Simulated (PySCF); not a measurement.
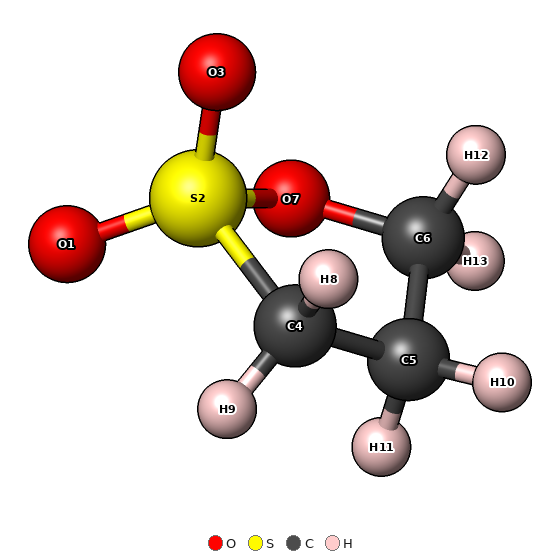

The molecule: C₃H₆O₃S (1,3-propanesultone), SMILES O=S1(=O)CCCO1.

Kohn-Sham orbital energies near the frontier, PBE0/def2-SVPD (IEF-PCM dimethylsulfoxide) with PySCF, at a PBE0-D3(BJ)/def2-SVP geometry (no frequency check); empty levels in grey, levels within 0.03 eV side by side.

Where do the frontier orbitals lie?

HOMO at −8.76 eV, LUMO at 0.35 eV, 9.11 eV apart.

How far below the HOMO does the next level lie?

0.54 eV.

List the levels with the atoms that carry most of them (a dash for levels above zero or within 0.03 eV of another, where shares mean little).

```csv
orbital,energy (eV),Löwdin shares
LUMO+1,0.72,–
LUMO,0.35,–
HOMO,−8.76,"O7 38 %, O3 20 %, C6 11 %"
HOMO−1,−9.30,"O3 35 %, O1 21 %, C4 14 %"
HOMO−2,−9.48,"O1 40 %, O3 19 %, C4 10 %"
```

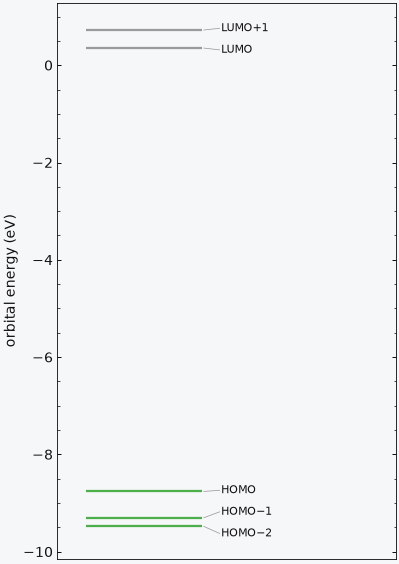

Caveats: one conformer of a flexible molecule; empty levels above zero depend strongly on the basis.

Time and hardware: the TDDFT PBE0/def2-SVPD run behind this (13 atoms in its input) took 27 s (wall time) on one thread of Intel Xeon Platinum 8488C, with a peak memory of 0.94 GiB. The host was shared with other jobs.
